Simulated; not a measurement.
# Single-point calculation of TlCuO$_{2}$ (part 1 of 2)

The run: single-point calculation of TlCuO$_{2}$ (R-3m, 8 atoms in the cell). Method and program: DFT PBEsol+U, non-collinear, scalar-relativistic, plane waves, PAW, Ueff = 4 eV on Cu atom 1 d; Ueff = 4 eV on Cu atom 5 d.

The structure was built on a prototype by a generator; it need not be a known phase. It belongs to a series of runs on one base structure; here: canted directions free. Figures and captions count atoms from 1; the log counts them from 0 in places.

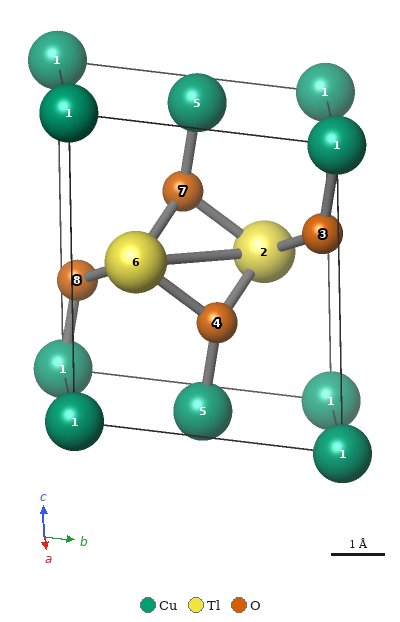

The input geometry (ball-and-stick view of the reduced cell, seen at an oblique angle; atoms are numbered from 1 in the order of the input). An atom can appear more than once, as a periodic image. Near neighbours in the periodic cell (some may lie outside the picture): Cu has 2 O at 1.81 Å; Tl has 6 O at 2.01 Å and 6 Tl at 3.00 Å; O has 1 Cu at 1.81 Å and 3 Tl at 2.01 Å.

Input:
```yaml
crystal:
  lattice:
    - [1.4987623, 0.86531082, 5.6586933]
    - [-1.4987623, 0.86531082, 5.6586933]
    - [0.0, -3.46124326, 11.3173866]
  atoms:
    - { symbol: Cu, position: [0.0, 0.0, 0.0], spin: 2.0, spin_axis: [0.0, 0.0, 1.0] }
    - { symbol: Tl, position: [0.5, 0.5, 0.25] }
    - { symbol: O, position: [0.1066, 0.1066, 0.0533] }
    - { symbol: O, position: [0.8934, 0.8934, 0.4467] }
    - { symbol: Cu, position: [0.0, 0.0, 0.5], spin: 2.0, spin_axis: [0.866025, 0.0, 0.5] }
    - { symbol: Tl, position: [0.5, 0.5, 0.75] }
    - { symbol: O, position: [0.1066, 0.1066, 0.5533] }
    - { symbol: O, position: [0.8934, 0.8934, 0.9467] }
basis:
  ecutwfc: 420
  ecutrho_ratio: 4
kpoints:
  mp_grid: { grid: [7, 7, 4] }
hamiltonian:
  xc: pbesol
  hubbard:
    sites:
      - { site: 0, l: d, u_eff: 4.0, starting_ns: [{ occupation_matrix: s0 }] }
      - { site: 4, l: d, u_eff: 4.0, starting_ns: [{ occupation_matrix: s4 }] }
    occupation_matrices:
      s0:
        spinor_matrix:
          - [[0.97, 0.0], [0.0, 0.0], [0.0, 0.0], [0.0, 0.0], [0.0, 0.0], [0.0, 0.0], [0.0, 0.0], [0.0, 0.0], [0.0, 0.0], [0.0, 0.0]]
          - [[0.0, 0.0], [0.97, 0.0], [0.0, 0.0], [0.0, 0.0], [0.0, 0.0], [0.0, 0.0], [0.0, 0.0], [0.0, 0.0], [0.0, 0.0], [0.0, 0.0]]
          - [[0.0, 0.0], [0.0, 0.0], [0.97, 0.0], [0.0, 0.0], [0.0, 0.0], [0.0, 0.0], [0.0, 0.0], [0.0, 0.0], [0.0, 0.0], [0.0, 0.0]]
          - [[0.0, 0.0], [0.0, 0.0], [0.0, 0.0], [0.97, 0.0], [0.0, 0.0], [0.0, 0.0], [0.0, 0.0], [0.0, 0.0], [0.0, 0.0], [0.0, 0.0]]
          - [[0.0, 0.0], [0.0, 0.0], [0.0, 0.0], [0.0, 0.0], [0.97, 0.0], [0.0, 0.0], [0.0, 0.0], [0.0, 0.0], [0.0, 0.0], [0.0, 0.0]]
          - [[0.0, 0.0], [0.0, 0.0], [0.0, 0.0], [0.0, 0.0], [0.0, 0.0], [0.02, 0.0], [0.0, 0.0], [0.0, 0.0], [0.0, 0.0], [0.0, 0.0]]
          - [[0.0, 0.0], [0.0, 0.0], [0.0, 0.0], [0.0, 0.0], [0.0, 0.0], [0.0, 0.0], [0.97, 0.0], [0.0, 0.0], [0.0, 0.0], [0.0, 0.0]]
          - [[0.0, 0.0], [0.0, 0.0], [0.0, 0.0], [0.0, 0.0], [0.0, 0.0], [0.0, 0.0], [0.0, 0.0], [0.95137, 0.0], [-0.13171, 0.0], [0.0, 0.0]]
          - [[0.0, 0.0], [0.0, 0.0], [0.0, 0.0], [0.0, 0.0], [0.0, 0.0], [0.0, 0.0], [0.0, 0.0], [-0.13171, 0.0], [0.03863, 0.0], [0.0, 0.0]]
          - [[0.0, 0.0], [0.0, 0.0], [0.0, 0.0], [0.0, 0.0], [0.0, 0.0], [0.0, 0.0], [0.0, 0.0], [0.0, 0.0], [0.0, 0.0], [0.97, 0.0]]
      s4:
        spinor_matrix:
          - [[0.7325, 0.0], [0.0, 0.0], [0.0, 0.0], [0.0, 0.0], [0.0, 0.0], [0.41136, 0.0], [0.0, 0.0], [0.0, 0.0], [0.0, 0.0], [0.0, 0.0]]
          - [[0.0, 0.0], [0.97, 0.0], [0.0, 0.0], [0.0, 0.0], [0.0, 0.0], [0.0, 0.0], [0.0, 0.0], [0.0, 0.0], [0.0, 0.0], [0.0, 0.0]]
          - [[0.0, 0.0], [0.0, 0.0], [0.96534, 0.0], [-0.03293, 0.0], [0.0, 0.0], [0.0, 0.0], [0.0, 0.0], [0.00807, 0.0], [0.05703, 0.0], [0.0, 0.0]]
          - [[0.0, 0.0], [0.0, 0.0], [-0.03293, 0.0], [0.73716, 0.0], [0.0, 0.0], [0.0, 0.0], [0.0, 0.0], [0.05703, 0.0], [0.4033, 0.0], [0.0, 0.0]]
          - [[0.0, 0.0], [0.0, 0.0], [0.0, 0.0], [0.0, 0.0], [0.97, 0.0], [0.0, 0.0], [0.0, 0.0], [0.0, 0.0], [0.0, 0.0], [0.0, 0.0]]
          - [[0.41136, 0.0], [0.0, 0.0], [0.0, 0.0], [0.0, 0.0], [0.0, 0.0], [0.2575, 0.0], [0.0, 0.0], [0.0, 0.0], [0.0, 0.0], [0.0, 0.0]]
          - [[0.0, 0.0], [0.0, 0.0], [0.0, 0.0], [0.0, 0.0], [0.0, 0.0], [0.0, 0.0], [0.97, 0.0], [0.0, 0.0], [0.0, 0.0], [0.0, 0.0]]
          - [[0.0, 0.0], [0.0, 0.0], [0.00807, 0.0], [0.05703, 0.0], [0.0, 0.0], [0.0, 0.0], [0.0, 0.0], [0.95603, 0.0], [-0.09878, 0.0], [0.0, 0.0]]
          - [[0.0, 0.0], [0.0, 0.0], [0.05703, 0.0], [0.4033, 0.0], [0.0, 0.0], [0.0, 0.0], [0.0, 0.0], [-0.09878, 0.0], [0.27147, 0.0], [0.0, 0.0]]
          - [[0.0, 0.0], [0.0, 0.0], [0.0, 0.0], [0.0, 0.0], [0.0, 0.0], [0.0, 0.0], [0.0, 0.0], [0.0, 0.0], [0.0, 0.0], [0.97, 0.0]]
    ns_hold: { iters: 8 }
scf:
  occupations: { method: gaussian, width: 0.05 }
  lower_state_search: "off"
  max_iter: 150
output:
  forces: true
  stress: true
  eigenvalues: true
  populations: true
  hubbard: { sites: [{ site: 0, l: d }, { site: 4, l: d }] }
  write_density: true
  write_potential: true
  elf: true
  volumetric_format: npy
magnetization:
  noncollinear: true
  spin_orbit: false
```

Command:
```bash
dft run input.yaml --threads 4 --pin off --max-ram 6144MiB --backend cpu --events-out ev --progress --plain --runs-dir out
```

Output:
```
basis.fft_grid_basis auto: the FFT boxes are laid along the combinations [[1, -1, 0], [0, 1, 0], [-1, -1, 1]] of the cell's own vectors, 2.998, 5.917 and 5.192 Å long. The dense box has 24×40×36 points. Along the cell's own vectors, as sized, it would have 40×40×80, 3.70 times as many. basis.fft_grid_basis: typed keeps the cell's own vectors: state it where this run's energies or levels are differenced outside the engine with another run's, or held beside a run that keeps those vectors. Those combinations have planes normal to reciprocal vector 3, as the cell's own vectors have. Each planar average written beside output.write_density, output.write_potential has a row for each plane of the box: 36. The volumetric files lie along those combinations, not along the cell's own vectors: a cube or XSF file states them, and fields.json those of NumPy files.
Cu: projections on atomic orbitals take those of the free atom [Ne] 3s2 3p6 3d10 4s1, of charge +0.00 (hamiltonian.pseudopotentials.projection_atoms); the dataset's partial waves leave at most 2.0e-6 of an orbital's norm unspanned inside its sphere
Tl: projections on atomic orbitals take those of the free atom [Xe 4f14] 5d10 6s2 6p1, of charge +0.00 (hamiltonian.pseudopotentials.projection_atoms); the dataset's partial waves leave at most 3.0e-5 of an orbital's norm unspanned inside its sphere
O: projections on atomic orbitals take those of the free atom [He] 2s2 2p4, of charge +0.00 (hamiltonian.pseudopotentials.projection_atoms); the dataset's partial waves leave at most 1.9e-8 of an orbital's norm unspanned inside its sphere
Engine: dft, aarch64-unknown-linux-gnu
Pseudopotentials: kind: paw
Pseudopotential: Cu, paw, valence charge 19, recommended cutoff 420 eV (normal), Cu.paw
Pseudopotential: Tl, paw, valence charge 13, recommended cutoff 420 eV (normal), Tl.paw
Pseudopotential: O, paw, valence charge 6, recommended cutoff 420 eV (normal), O.paw
Functional definition: PBEsol
  exchange = pbesol_x
  correlation = pbesol_c
Crystal: 8 atoms, lattice volume = 88.065 Å³
Basis set: ecut = 420 eV, 1691 PW (Γ), FFT grids on a1−a2, a2, −a1−a2+a3, exchange–correlation on 48×80×72 points (8 copies of the dense FFT grid, shifted against one another)
Bands: 106, of which v1, the nominal top of the filled ones, is band 88 counted from 1 (87 counted from 0)
Symmetry: 2 space group operations
Magnetic group: BNS 2.4 (UNI 4), of the structure as read, at distance tolerance 4.4e-5 Å
k-points: 99 of 196
Non-local potential: Cu, projectors of the file, l = 0: 3, l = 1: 2, l = 2: 3, l = 3: 1
Non-local potential: Tl, projectors of the file, l = 0: 2, l = 1: 2, l = 2: 2, l = 3: 1
Non-local potential: O, projectors of the file, l = 0: 2, l = 1: 2, l = 2: 1
PAW form: soft (Blöchl's): semilocal exchange-correlation on the pseudo side does not see the compensation charge
PAW frozen core: Cu, regenerated for the run's functional, and the local potential with it (the file was generated under x = pbe(κ = 0.804, μ = 0.2195149727645171), c = pbe(β = 0.06672455060314922))
PAW frozen core: Tl, regenerated for the run's functional, and the local potential with it (the file was generated under x = pbe(κ = 0.804, μ = 0.2195149727645171), c = pbe(β = 0.06672455060314922))
PAW frozen core: O, regenerated for the run's functional, and the local potential with it (the file was generated under x = pbe(κ = 0.804, μ = 0.2195149727645171), c = pbe(β = 0.06672455060314922))
PAW one-centre angular grid: Cu, 590 points (default); XC on 64 Gauss nodes
PAW one-centre angular grid: Tl, 590 points (default); XC on 64 Gauss nodes
PAW one-centre angular grid: O, 110 points (default); XC on 64 Gauss nodes
Initial density: superposition of atomic densities (chi_scale 0.1, normalization cell, long waves kept (reshape's long-wave potential 0.19 eV rms))
Starting moments: Σ|m| = 4 μB on 2 of 8 sites
Initial wavefunctions: pseudopotential atomic-orbital guess
Functional: x = pbesol(κ = 0.804, μ = 0.12345679012345678), c = pbesol(β = 0.046)
SCF iter   1: F=—  HF=-37991.786041 eV  |F-HF|=—  |Δ(HF+E_count)|=         —  Δρ=1.69e-1  dr2=3.66e0  dr2_m=9.02e0  ethr=3.10e-3  |M|=4.56e-1 ∫|m|=1.47e0 μB  |m|>n=0.0e0 m-floor=0.0e0 τ_xc=5.9e-3 mc-row=0.0e0  β_m=0.30  ⟨swp⟩=6.0  Hψ=38188  notcnv=0  defer=39
preconditioner: auto → Kerker (q_TF=auto, 2.728 Å⁻¹)  [metal: Δε(μ)=0.017 eV  Ē_g=14.598 eV  σ=0.050 eV  W_gap=0.19  n_scr=34 (ndim 8)  ℏωp=33.6 eV  f_vac=0.000  D(μ)=1.94/eV (n_scr^D=8)]
spin=Noncollinear: Kerker preconditioning applied to the charge; magnetization (m_x, m_y, m_z) channels mix plain (no charge-response kernel on spin).
SCF iter   2: F=—  HF=-37992.231989 eV  |F-HF|=—  |Δ(HF+E_count)|=   4.46e-1  Δρ=1.35e-1  dr2=1.29e0  dr2_m=5.80e0  ethr=3.10e-3  |M|=2.35e-1 ∫|m|=1.22e0 μB  |m|>n=0.0e0 m-floor=0.0e0 τ_xc=1.2e-3 mc-row=0.0e0  β_m=0.30  ⟨swp⟩=2.0  Hψ=14693  notcnv=0  defer=1126
SCF iter   3: F=—  HF=-37992.402129 eV  |F-HF|=—  |Δ(HF+E_count)|=   1.70e-1  Δρ=9.43e-2  dr2=5.94e-1  dr2_m=2.82e0  ethr=1.47e-3  |M|=2.37e-1 ∫|m|=1.24e0 μB  |m|>n=0.0e0 m-floor=0.0e0 τ_xc=1.3e-3 mc-row=0.0e0  β_m=0.30  ⟨swp⟩=2.0  Hψ=12947  notcnv=0  defer=1148
SCF iter   4: F=—  HF=-37992.383377 eV  |F-HF|=—  |Δ(HF+E_count)|=   1.88e-2  Δρ=7.04e-2  dr2=4.77e-2  dr2_m=1.58e0  ethr=6.75e-4  |M|=1.97e-1 ∫|m|=1.16e0 μB  |m|>n=0.0e0 m-floor=0.0e0 τ_xc=2.3e-3 mc-row=0.0e0  β_m=0.30  ⟨swp⟩=2.0  Hψ=18966  notcnv=0  defer=1230
SCF iter   5: F=—  HF=-37992.508959 eV  |F-HF|=—  |Δ(HF+E_count)|=   1.26e-1  Δρ=5.34e-2  dr2=5.09e-2  dr2_m=9.12e-1  ethr=5.42e-5  |M|=1.66e-1 ∫|m|=1.08e0 μB  |m|>n=0.0e0 m-floor=0.0e0 τ_xc=3.5e-3 mc-row=0.0e0  β_m=0.30  ⟨swp⟩=2.0  Hψ=15795  notcnv=0  defer=1230
SCF iter   6: F=—  HF=-37992.557022 eV  |F-HF|=—  |Δ(HF+E_count)|=   4.81e-2  Δρ=3.84e-2  dr2=1.92e-2  dr2_m=4.71e-1  ethr=5.42e-5  |M|=1.64e-1 ∫|m|=1.06e0 μB  |m|>n=0.0e0 m-floor=0.0e0 τ_xc=4.5e-3 mc-row=0.0e0  β_m=0.30  ⟨swp⟩=2.1  Hψ=15807  notcnv=0  defer=1218
SCF iter   7: F=—  HF=-37992.576520 eV  |F-HF|=—  |Δ(HF+E_count)|=   1.95e-2  Δρ=2.74e-2  dr2=2.76e-3  dr2_m=2.41e-1  ethr=2.19e-5  |M|=1.65e-1 ∫|m|=1.05e0 μB  |m|>n=0.0e0 m-floor=0.0e0 τ_xc=5.3e-3 mc-row=0.0e0  β_m=0.30  ⟨swp⟩=2.0  Hψ=13569  notcnv=0  defer=1218
SCF iter   8: F=—  HF=-37992.592075 eV  |F-HF|=—  |Δ(HF+E_count)|=   1.56e-2  Δρ=2.02e-2  dr2=2.09e-3  dr2_m=1.31e-1  ethr=3.13e-6  |M|=1.58e-1 ∫|m|=1.04e0 μB  |m|>n=0.0e0 m-floor=0.0e0 τ_xc=5.9e-3 mc-row=0.0e0  β_m=0.30  ⟨swp⟩=2.0  Hψ=18295  notcnv=0  defer=1218
Mixer restart at iter 8: flushing history
spin-set hold released at iteration 8 (site moments contracting): the magnetisation degrees of freedom join the quasi-Newton model from the next iteration; the mixer history was flushed
SCF iter   9: F=—  HF=-37992.599299 eV  |F-HF|=—  |Δ(HF+E_count)|=   7.22e-3  Δρ=1.45e-2  dr2=1.03e-3  dr2_m=6.77e-2  ethr=2.38e-6  |M|=1.57e-1 ∫|m|=1.03e0 μB  |m|>n=0.0e0 m-floor=0.0e0 τ_xc=6.3e-3 mc-row=0.0e0  β_m=0.30  ⟨swp⟩=2.0  Hψ=17544  notcnv=0  defer=1218
Mixer restart at iter 9: flushing history
SCF iter  10: F=—  HF=-37994.779929 eV  |F-HF|=—  |Δ(HF+E_count)|=         —  Δρ=2.19e-2  dr2=8.67e-2  dr2_m=1.56e-1  ethr=1.17e-6  |M|=5.34e-2 ∫|m|=8.40e-1 μB  |m|>n=0.0e0 m-floor=0.0e0 τ_xc=6.5e-3 mc-row=0.0e0  β_m=0.30  ⟨swp⟩=2.6  Hψ=16970  notcnv=0  defer=1218
SCF iter  11: F=—  HF=-37996.690300 eV  |F-HF|=—  |Δ(HF+E_count)|=    1.91e0  Δρ=2.30e-2  dr2=1.02e-1  dr2_m=1.76e-1  ethr=1.17e-6  |M|=2.34e-2 ∫|m|=6.66e-1 μB  |m|>n=0.0e0 m-floor=0.0e0 τ_xc=6.3e-3 mc-row=0.0e0  β_m=0.65  ⟨swp⟩=3.0  Hψ=24015  notcnv=0  defer=1242
SCF iter  12: F=—  HF=-37998.833977 eV  |F-HF|=—  |Δ(HF+E_count)|=    2.14e0  Δρ=9.41e-3  dr2=1.31e-2  dr2_m=3.18e-2  ethr=1.17e-6  |M|=8.80e-6 ∫|m|=1.43e-1 μB  |m|>n=0.0e0 m-floor=0.0e0 τ_xc=2.0e-3 mc-row=0.0e0  β_m=0.78  ⟨swp⟩=4.1  Hψ=31241  notcnv=0  defer=1278
SCF iter  13: F=—  HF=-37998.865247 eV  |F-HF|=—  |Δ(HF+E_count)|=   3.13e-2  Δρ=9.56e-3  dr2=5.68e-2  dr2_m=7.05e-3  ethr=1.17e-6  |M|=1.44e-6 ∫|m|=6.88e-2 μB  |m|>n=0.0e0 m-floor=0.0e0 τ_xc=3.8e-4 mc-row=0.0e0  β_m=0.64  ⟨swp⟩=3.0  Hψ=24885  notcnv=0  defer=1294
SCF iter  14: F=—  HF=-37998.849156 eV  |F-HF|=—  |Δ(HF+E_count)|=   1.61e-2  Δρ=3.22e-3  dr2=4.66e-3  dr2_m=2.74e-3  ethr=1.17e-6  |M|=2.48e-6 ∫|m|=4.69e-2 μB  |m|>n=0.0e0 m-floor=0.0e0 τ_xc=1.9e-4 mc-row=0.0e0  β_m=0.82  ⟨swp⟩=3.4  Hψ=22309  notcnv=0  defer=1294
SCF iter  15: F=—  HF=-37998.850906 eV  |F-HF|=—  |Δ(HF+E_count)|=   1.75e-3  Δρ=1.93e-3  dr2=2.22e-3  dr2_m=1.74e-4  ethr=1.17e-6  |M|=1.45e-7 ∫|m|=6.70e-3 μB  |m|>n=0.0e0 m-floor=0.0e0 τ_xc=4.8e-6 mc-row=0.0e0  β_m=0.75  ⟨swp⟩=2.1  Hψ=20615  notcnv=0  defer=1287
SCF iter  16: F=—  HF=-37998.850461 eV  |F-HF|=—  |Δ(HF+E_count)|=   4.46e-4  Δρ=4.23e-4  dr2=2.22e-4  dr2_m=4.03e-5  ethr=1.17e-6  |M|=7.31e-8 ∫|m|=4.70e-3 μB  |m|>n=0.0e0 m-floor=0.0e0 τ_xc=1.3e-6 mc-row=0.0e0  β_m=0.86  ⟨swp⟩=2.0  Hψ=16007  notcnv=0  defer=1287
SCF iter  17: F=—  HF=-37998.850506 eV  |F-HF|=—  |Δ(HF+E_count)|=   4.49e-5  Δρ=3.56e-4  dr2=1.52e-4  dr2_m=2.27e-6  ethr=2.53e-7  |M|=1.60e-7 ∫|m|=1.26e-3 μB  |m|>n=0.0e0 m-floor=0.0e0 τ_xc=6.4e-8 mc-row=0.0e0  β_m=0.93  ⟨swp⟩=2.1  Hψ=13783  notcnv=0  defer=1287
SCF iter  18: F=—  HF=-37998.850487 eV  |F-HF|=—  |Δ(HF+E_count)|=   1.85e-5  Δρ=1.90e-4  dr2=5.56e-5  dr2_m=3.84e-7  ethr=1.72e-7  |M|=1.73e-7 ∫|m|=3.86e-4 μB  |m|>n=0.0e0 m-floor=0.0e0 τ_xc=2.3e-8 mc-row=0.0e0  β_m=0.89  ⟨swp⟩=2.3  Hψ=13419  notcnv=0  defer=1287
SCF iter  19: F=—  HF=-37998.850506 eV  |F-HF|=—  |Δ(HF+E_count)|=   1.87e-5  Δρ=3.37e-4  dr2=6.41e-5  dr2_m=2.85e-9  ethr=6.32e-8  |M|=2.44e-7 ∫|m|=6.10e-5 μB  |m|>n=0.0e0 m-floor=0.0e0 τ_xc=9.7e-10 mc-row=0.0e0  β_m=0.60  ⟨swp⟩=2.0  Hψ=17742  notcnv=0  defer=1287
SCF iter  20: F=—  HF=-37998.850488 eV  |F-HF|=—  |Δ(HF+E_count)|=   1.78e-5  Δρ=5.02e-5  dr2=1.90e-6  dr2_m=9.05e-8  ethr=6.32e-8  |M|=1.54e-8 ∫|m|=3.06e-4 μB  |m|>n=0.0e0 m-floor=0.0e0 τ_xc=1.1e-8 mc-row=0.0e0  β_m=0.80  ⟨swp⟩=2.0  Hψ=16036  notcnv=0  defer=1287
iter 21 did not close the SCF: its close was put off for a magnetic moment that had not settled (scf_convergence_deferred on its scf_iter line)
SCF iter  21: F=-37998.850489 eV  HF=-37998.850489 eV  |F-HF|=2.29e-8  |Δ(HF+E_count)|=   4.70e-7  Δρ=6.97e-6  dr2=5.17e-8  dr2_m=1.38e-8  ethr=1.14e-10  |M|=2.04e-13 ∫|m|=1.06e-4 μB  |m|>n=0.0e0 m-floor=0.0e0 τ_xc=9.4e-11 mc-row=0.0e0  β_m=0.81  ⟨swp⟩=13.4  Hψ=82615  notcnv=0
iter 22 did not close the SCF: its close was put off for a magnetic moment that had not settled (scf_convergence_deferred on its scf_iter line)
SCF iter  22: F=-37998.850489 eV  HF=-37998.850489 eV  |F-HF|=8.73e-10  |Δ(HF+E_count)|=   5.33e-9  Δρ=2.26e-6  dr2=4.03e-9  dr2_m=2.22e-10  ethr=5.88e-11  |M|=6.21e-14 ∫|m|=1.16e-5 μB  |m|>n=0.0e0 m-floor=0.0e0 τ_xc=5.0e-13 mc-row=0.0e0  β_m=0.91  ⟨swp⟩=6.0  Hψ=59904  notcnv=0
SCF iter  23: F=-37998.850489 eV  HF=-37998.850489 eV  |F-HF|=3.57e-10  |Δ(HF+E_count)|=  9.97e-10  Δρ=1.01e-6  dr2=7.16e-10  dr2_m=5.77e-12  ethr=4.58e-12  |M|=5.30e-14 ∫|m|=2.66e-6 μB  |m|>n=0.0e0 m-floor=0.0e0 τ_xc=5.1e-14 mc-row=0.0e0  ⟨swp⟩=5.1  Hψ=55131  notcnv=0
WARN: the starting moments were not kept: the SCF closed with an absolute magnetisation of 2.6e-6 μB, where they sum to 4 μB in size (2 sites). That is at most 0.1 of that sum. Measured as dr2_m measures the in/out step, that magnetisation stands 1.5e-12 eV from none, at or under the dr2_threshold of 1.0e-7 eV: it is no larger than a step whose dr2_m would equal this threshold. The system may hold no moment; this SCF shows only that its start led to no more than that. To try another start: raise the starting moments (crystal.atoms[].spin, magnetization.per_species, magnetization.initial_magnetization, or on a non-collinear deck that types none of these the spinor_matrix: blocks that start its atoms; where the total moment is fixed, keep their sum and leave initial_magnetization as it is; typed ones take the place of any that the run laid by itself, positive ones on a crystal's lanthanoids without a Hubbard term where scf.initial_density.shell_occupations: [] is typed) or, if the notice of its spin-set hold's release reads "site moments contracting" or "site moments show no strong build", lengthen the hold (scf.mixing.spin_hold: { on: { confirm: 4 } }). Each may lead to a state that holds a moment. A second SCF, from the converged charge density, with the starting moments and any scf.initial_density.shell_occupations laid on it anew, would have followed, and was not run: the deck does not ask for one (magnetization.retry_lost_moments is false, the default). To let it run, set magnetization.retry_lost_moments: true and run the deck again, where that key's refused combinations let it; where memory then withholds it, that run's warning says so.
WARN: hamiltonian.hubbard: on 2 of 2 specified blocks the occupation matrix of this SCF's result fails the test of the specified filling. At site 0 (sites count from 0 in the list of atoms of the cell that this SCF solves) the least filled combination of the orbitals specified full has occupation 0.880, and the fullest combination of the orbitals specified empty has occupation 0.995; the filling counts as kept where the first is at least 0.75 and exceeds the second by more than 0.25. The same holds at site 4. The state of this SCF's result may not hold the specified filling, though these bounds can also misjudge a state that does. This warning does not say which state is lower in energy, or whether the specified filling is a self-consistent state at all; see hamiltonian.hubbard.sites[].starting_ns, Limitations, and scf.initial_density.shell_occupations in the input reference
SCF 1 converged in 23 iterations: F = -37998.850489 eV  dr2 = 7.16e-10
  greatest PAW one-centre occupation: 1.000 electrons in one spin orbital (limit 2), on the Cu atom at site 0 (counted from 0), in its partial waves of l = 0
```

Cost: the run behind this (8 atoms in its input) took 2.4 min of wall time on 4 threads of Arm Neoverse V2, with a peak memory of 1.9 GiB. The host was shared with other jobs. The program was a development build.
